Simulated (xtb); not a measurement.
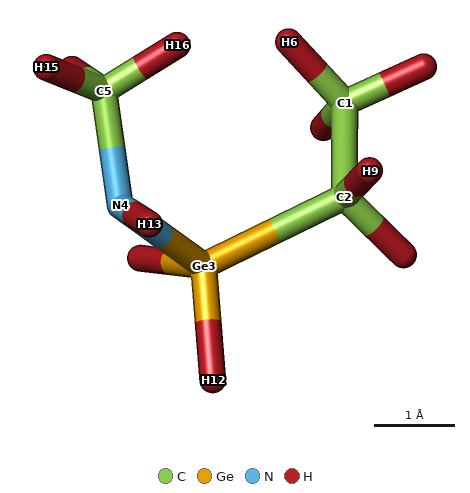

Fig. 1: The structure (stick view, seen at a tilt; atoms are numbered from 1 in the order of the input). Sticks mark near contacts. Bond lengths as drawn: C–C 1.53 Å, C–Ge 1.98 Å, C–H 1.09 to 1.10 Å, C–N 1.47 Å, Ge–H 1.49 Å, Ge–N 1.87 Å and H–N 1.01 Å.

# Frequency calculation of C$_{3}$H$_{11}$GeN (part 1 of 2)

The run: frequency calculation of C$_{3}$H$_{11}$GeN. Method and program: GFN1-xTB (xtb 6.7.1).

The geometry was optimised with GFN1-xTB.

### Input (mol.xyz)
```
16

C      0.837288     1.688101    -0.836051
C      1.275410     0.769776     0.305163
Ge     0.795499    -1.135591     0.031157
N     -0.902143    -1.568173     0.687847
C     -2.019527    -0.745050     0.214274
H     -0.242936     1.638924    -0.992534
H      1.101589     2.723355    -0.615018
H      1.322693     1.403244    -1.772567
H      0.811650     1.102865     1.242339
H      2.355934     0.871050     0.453441
H      0.793782    -1.503151    -1.416679
H      1.727296    -2.057794     0.743686
H     -0.905674    -1.566512     1.702747
H     -2.033527    -0.740425    -0.879786
H     -2.956657    -1.176315     0.571647
H     -1.960668     0.295686     0.560344
```

### File detailed.inp
```
$chrg 0
$spin 0
$hess
   sccacc=1
$end
```

Launched with:
```bash
xtb mol.xyz --gfn1 --hess --input detailed.inp > run.log
```

### Log
```
* xtb version 6.7.1
   ID    Z sym.   atoms
    1    6 C      1, 2, 5
    2   32 Ge     3
    3    7 N      4
    4    1 H      6-16

           -------------------------------------------------
          |                Calculation Setup                |
           -------------------------------------------------

          program call               : xtb mol.xyz --gfn1 --hess --input detailed.inp
          coordinate file            : mol.xyz
          omp threads                :                     1

########################################################################
[WARNING] Please study the warnings concerning your input carefully
-1- prog_main_parseArguments: The use of '--gfn1' is discouraged, please use '--gfn 1' next time
########################################################################

           -------------------------------------------------
          |                 G F N 1 - x T B                 |
           -------------------------------------------------

      * Hamiltonian:
        H0-scaling (s, p, d)           1.850000    2.250000    2.000000
        zeta-weighting                 0.000000
      * Dispersion:
        s8                             2.400000
        a1                             0.630000
        a2                             5.000000
        s9                             0.000000
      * Repulsion:
        kExp                           1.500000
        rExp                           1.000000
      * Coulomb:
        alpha                          2.000000
        third order                    atomic
        anisotropic                    false
      * Halogen bond correction:
        rad-scale                      1.300000
        damping                        0.440000

          ...................................................
          :                      SETUP                      :
          :.................................................:
          :  # basis functions                  48          :
          :  # atomic orbitals                  47          :
          :  # shells                           33          :
          :  # electrons                        32          :
          :  # halogen bonds                     0          :
          :  max. iterations                   250          :
          :  Hamiltonian                  GFN1-xTB          :
          :  restarted?                      false          :
          :  GBSA solvation                  false          :
          :  PC potential                    false          :
          :  electronic temp.          300.0000000     K    :
          :  accuracy                    1.0000000          :
          :  -> integral cutoff          0.2500000E+02      :
          :  -> integral neglect         0.1000000E-07      :
          :  -> SCF convergence          0.1000000E-05 Eh   :
          :  -> wf. convergence          0.2000000E-04 e    :
          :  Broyden damping             0.4000000          :
          :  net charge                          0          :
          :  unpaired electrons                  0          :
          ...................................................

 iter      E             dE          RMSdq      gap      omega  full diag
   1    -17.2309694 -0.172310E+02  0.682E+00    5.42       0.0  T
   2    -17.2593830 -0.284136E-01  0.414E+00    4.07       1.0  T
   3    -17.0528600  0.206523E+00  0.261E+00    6.40       1.0  T
   4    -17.3018906 -0.249031E+00  0.574E-01    5.47       1.0  T
   5    -17.3093348 -0.744415E-02  0.127E-01    4.91       1.0  T
   6    -17.3100326 -0.697866E-03  0.729E-02    5.11       1.0  T
   7    -17.3101416 -0.108981E-03  0.356E-02    5.08       1.0  T
   8    -17.3101805 -0.389043E-04  0.604E-03    5.06       4.1  T
   9    -17.3101798  0.737257E-06  0.657E-03    5.06       3.8  T
  10    -17.3101811 -0.129439E-05  0.158E-03    5.05      15.8  T
  11    -17.3101811 -0.781149E-07  0.240E-04    5.05     104.2  T
  12    -17.3101811 -0.186113E-08  0.837E-06    5.05    2986.5  T
  13    -17.3101811 -0.221689E-11  0.956E-07    5.05   26153.0  T

   *** convergence criteria satisfied after 13 iterations ***

         #    Occupation            Energy/Eh            Energy/eV
      -------------------------------------------------------------
         1        2.0000           -0.7352665             -20.0076
       ...           ...                  ...                  ...
        10        2.0000           -0.5050889             -13.7442
        11        2.0000           -0.5024255             -13.6717
        12        2.0000           -0.4882585             -13.2862
        13        2.0000           -0.4672530             -12.7146
        14        2.0000           -0.4575759             -12.4513
        15        2.0000           -0.4458973             -12.1335
        16        2.0000           -0.3921848             -10.6719 (HOMO)
        17                         -0.2064565              -5.6180 (LUMO)
        18                         -0.1949865              -5.3059
        19                         -0.1823980              -4.9633
        20                         -0.1671632              -4.5487
        21                         -0.1489813              -4.0540
       ...                                ...                  ...
        47                          0.6018067              16.3760
      -------------------------------------------------------------
                  HL-Gap            0.1857283 Eh            5.0539 eV
             Fermi-level           -0.2993207 Eh           -8.1449 eV

 SCC (total)                   0 d,  0 h,  0 min,  0.043 sec
 SCC setup                      ...        0 min,  0.000 sec (  0.645%)
 Dispersion                     ...        0 min,  0.000 sec (  0.281%)
 classical contributions        ...        0 min,  0.000 sec (  0.125%)
 integral evaluation            ...        0 min,  0.009 sec ( 21.460%)
 iterations                     ...        0 min,  0.012 sec ( 27.054%)
 molecular gradient             ...        0 min,  0.021 sec ( 49.545%)
 printout                       ...        0 min,  0.000 sec (  0.839%)

         :::::::::::::::::::::::::::::::::::::::::::::::::::::
         ::                     SUMMARY                     ::
         :::::::::::::::::::::::::::::::::::::::::::::::::::::
         :: total energy             -17.120291551526 Eh    ::
         :: gradient norm              0.000020783694 Eh/a0 ::
         :: HOMO-LUMO gap              5.053923604207 eV    ::
         ::.................................................::
         :: SCC energy               -17.310181142926 Eh    ::
         :: -> electrostatic           0.035977525458 Eh    ::
         :: repulsion energy           0.195535016596 Eh    ::
         :: dispersion energy         -0.005645425196 Eh    ::
         :: halogen bond corr.         0.000000000000 Eh    ::
         :: add. restraining           0.000000000000 Eh    ::
         :: total charge               0.000000000000 e     ::
         :::::::::::::::::::::::::::::::::::::::::::::::::::::

           -------------------------------------------------
          |                Numerical Hessian                |
           -------------------------------------------------
step length          :   0.00500
SCC accuracy         :   1.00000
Hessian scale factor :   1.00000
frozen atoms in %    :   0.00000    0
RMS gradient         :   0.00002
estimated CPU  time      0.06 min

writing file <hessian>.

 projected vibrational frequencies (cm⁻¹)
eigval :       -0.00    -0.00     0.00     0.00     0.00     0.00
eigval :       40.55    78.15   129.22   189.72   208.25   218.91
eigval :      241.45   425.87   505.63   545.88   607.13   650.12
eigval :      682.14   732.08   834.55   935.06   971.69  1026.77
eigval :     1050.46  1067.92  1112.58  1214.65  1232.76  1317.27
eigval :     1393.25  1395.78  1425.85  1462.30  1470.07  1472.24
eigval :     1473.47  2151.25  2164.74  2935.92  2943.02  2972.37
eigval :     2993.24  3002.44  3029.11  3038.12  3049.72  3387.33
           -------------------------------------------------
          |                Property Printout                |
           -------------------------------------------------

    * Orbital Energies and Occupations

         #    Occupation            Energy/Eh            Energy/eV
      -------------------------------------------------------------
         1        2.0000           -0.7352665             -20.0076
       ...           ...                  ...                  ...
         4        2.0000           -0.6187667             -16.8375
         5        2.0000           -0.6003943             -16.3376
         6        2.0000           -0.5503438             -14.9756
         7        2.0000           -0.5447325             -14.8229
         8        2.0000           -0.5314446             -14.4613
         9        2.0000           -0.5282011             -14.3731
        10        2.0000           -0.5050889             -13.7442
        11        2.0000           -0.5024255             -13.6717
        12        2.0000           -0.4882585             -13.2862
        13        2.0000           -0.4672529             -12.7146
        14        2.0000           -0.4575759             -12.4513
        15        2.0000           -0.4458973             -12.1335
        16        2.0000           -0.3921848             -10.6719 (HOMO)
        17                         -0.2064565              -5.6180 (LUMO)
        18                         -0.1949865              -5.3059
        19                         -0.1823980              -4.9633
        20                         -0.1671632              -4.5487
        21                         -0.1489812              -4.0540
        22                         -0.1203371              -3.2745
        23                         -0.1051696              -2.8618
        24                         -0.0962383              -2.6188
        25                         -0.0724177              -1.9706
        26                         -0.0673852              -1.8336
        27                         -0.0576111              -1.5677
       ...                                ...                  ...
        47                          0.6018067              16.3760
      -------------------------------------------------------------
                  HL-Gap            0.1857283 Eh            5.0539 eV
             Fermi-level           -0.2993206 Eh           -8.1449 eV

  Mulliken/CM5 charges         n(s)   n(p)   n(d)
     1C    -0.06622 -0.21509   1.007  3.059  0.000
     2C    -0.11826 -0.21274   1.061  3.057  0.000
     3Ge    0.23084  0.12300   1.403  2.013  0.353
     4N    -0.45344 -0.78982   1.510  3.944  0.000
     5C     0.07374 -0.01724   0.983  2.944  0.000
     6H     0.02960  0.08193   0.970  0.000  0.000
     7H     0.02881  0.07997   0.971  0.000  0.000
     8H     0.03062  0.08249   0.969  0.000  0.000
     9H     0.03950  0.09553   0.961  0.000  0.000
    10H     0.03870  0.09388   0.961  0.000  0.000
    11H    -0.04509  0.02407   1.045  0.000  0.000
    12H    -0.04705  0.02222   1.047  0.000  0.000
    13H     0.19621  0.38889   0.804  0.000  0.000
    14H     0.02706  0.08834   0.973  0.000  0.000
    15H     0.02074  0.08108   0.979  0.000  0.000
    16H     0.01423  0.07349   0.986  0.000  0.000

Wiberg/Mayer (AO) data.
largest (>0.10) Wiberg bond orders for each atom

 ---------------------------------------------------------------------------
     #   Z sym  total        # sym  WBO       # sym  WBO       # sym  WBO
```

Time and hardware: the xtb run behind this (16 atoms in its input) took 3.4 s of wall time on one thread of Intel Xeon at 2.5 GHz (Skylake/Cascade Lake). The host was shared with other jobs.
